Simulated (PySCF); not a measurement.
**Frequency calculation, with input and output: SiNH$_{7}$F$_{2}$**

The run: frequency calculation of SiNH$_{7}$F$_{2}$. Method and program: RKS PBE0-D4/def2-TZVP, density fitting (PySCF 2.14.0).

The geometry is a transition state. The reaction was set up to form Si1–F7, H6–F9 and N2–H8 and to break Si1–N2, H6–F7 and H8–F9 (atoms counted from 1 in the order of the input); sticks are drawn by distance alone. The geometry comes from this level: PBE0-D4/def2-TZVP.

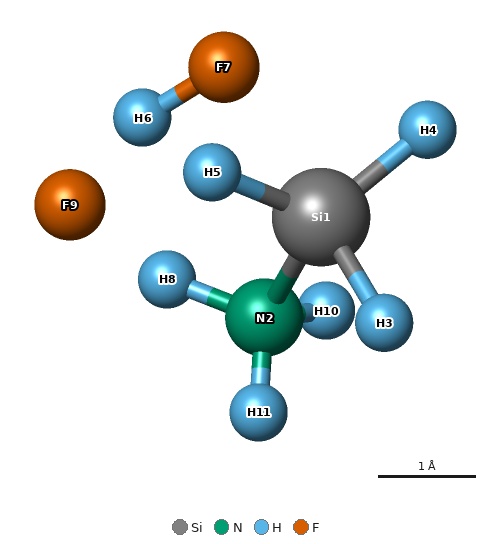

*The structure (ball-and-stick view, seen at a tilt; atoms are numbered from 1 in the order of the input).*

**Key numbers**

| quantity | value |
| --- | --- |
| outcome | converged |
| total energy | −14909.7335 eV |
| hardware | 4 threads of Intel Xeon @ 2.50GHz, 180 GiB of memory available, shared host |
| wall time | 9.4 min (CPU time 28 min) |
| peak memory | 2.4 GiB |

**Input file**
```python
import json, numpy as np
from pyscf import gto, scf, dft, mp, cc
EV, BOHR = 27.211386245988, 0.529177210903
mol = gto.M(atom="""
Si -0.448812 0.550008 -0.959231
N 0.141865 -0.980477 -0.111692
H -0.423074 0.026113 -2.364220
H -1.865987 0.836682 -0.684643
H 0.571757 1.608943 -0.923789
H 0.388015 0.684355 1.663322
F -0.470349 1.167366 1.254925
H 0.799960 -0.694630 0.774729
F 1.314585 -0.102792 1.827837
H -0.640274 -1.501107 0.276375
H 0.632115 -1.594661 -0.753612
""", basis="def2-tzvp", charge=0, spin=0, max_memory=8670, verbose=0)
def mean_field(mol, dm=None):
    mf = dft.RKS(mol, xc="pbe0").density_fit()
    mf.conv_tol = 1e-9; mf.grids.level = 4
    mf.kernel(dm0=dm)
    if not mf.converged: mf = mf.newton().run(mf.mo_coeff, mf.mo_occ)
    assert mf.converged
    return mf
def d4(mol):
    from pyscf.dispersion.dftd4 import DFTD4Dispersion
    real = gto.M(atom=[(mol.atom_pure_symbol(i), mol.atom_coord(i)) for i in range(11)], unit='B', charge=mol.charge, spin=None, basis='def2-svp', verbose=0)
    r = DFTD4Dispersion(real, xc="pbe0", atm=True).get_dispersion(grad=True); return r["energy"], r["gradient"]
def energy_and_gradient(mol, dm=None):
    mf = mean_field(mol, dm); e, g = d4(mol)
    return mf, (mf.e_tot + e) * EV, (mf.nuc_grad_method().kernel()[:11] + g) * EV / BOHR
out = {}
from pyscf.hessian import thermo
mf = mean_field(mol); n = mol.natm; h = mf.Hessian().kernel(); x0 = mol.atom_coords()
for i in range(n):
    for a in range(3):
        g = []
        for s in (1, -1):
            x = x0.copy(); x[i, a] += s * 0.005; g.append(d4(mol.set_geom_(x, unit='B', inplace=False))[1])
        h[i, :, a, :] += (g[0] - g[1]) / 0.01
for i in range(n): h[i, i] -= h[i].sum(0)  # translational sum rule: the analytic Hessian lacks the grid's response
w = thermo.harmonic_analysis(mol, h, imaginary_freq=False)['freq_wavenumber']; r = w[w > 0] * 1.239842e-4; T = [298.15, 498.15, 698.15, 898.15]
print("Vibrations: " + " ".join(f"{a:.2f}" for a in w) + f" cm⁻¹, zero-point energy {r.sum() / 2:.6f} eV")
A = [r.sum() / 2 + 8.617333e-5 * t * np.log(1 - np.exp(-r / 8.617333e-5 / t)).sum() for t in T]
out.update(energy=(mf.e_tot + d4(mol)[0]) * EV, converged=True, hessian=(h.transpose(0, 2, 1, 3).reshape(3 * n, -1) * EV / BOHR**2).round(5).tolist(), temperatures=T, free_energy=A)
out['s2'] = mf.spin_square()[0]; out['nelec'] = mol.nelec
print(f"Total energy {out['energy']:.6f} eV, <S^2> {out['s2']:.4f}")
json.dump(out, open("out.json", "w"), default=float)
```

Command:
```bash
OMP_NUM_THREADS=4 python run.py
```

**What the program printed**
```
Vibrations: -287.43 58.33 217.31 334.29 380.01 430.58 596.59 635.54 649.86 683.94 862.13 919.85 978.56 1000.41 1040.72 1166.42 1187.18 1490.13 1566.75 1624.46 1730.10 2140.85 2172.80 2285.59 2316.83 3516.68 3594.21 cm⁻¹, zero-point energy 2.081703 eV
Total energy -14909.733490 eV, <S^2> 0.0000
```

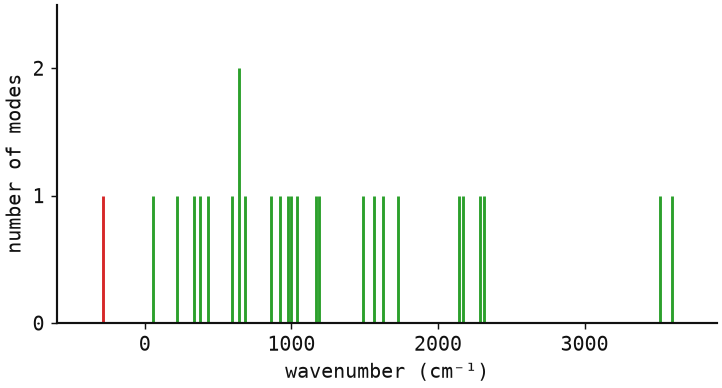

*Harmonic vibrational wavenumbers from the force constants; neighbouring modes closer than 18 cm⁻¹ are counted in one stick, and imaginary ones are drawn at negative wavenumbers.*

27 modes from 287i to 3594 cm⁻¹, 1 imaginary beyond 8i (287i cm⁻¹): a first-order saddle point, if the geometry is stationary.
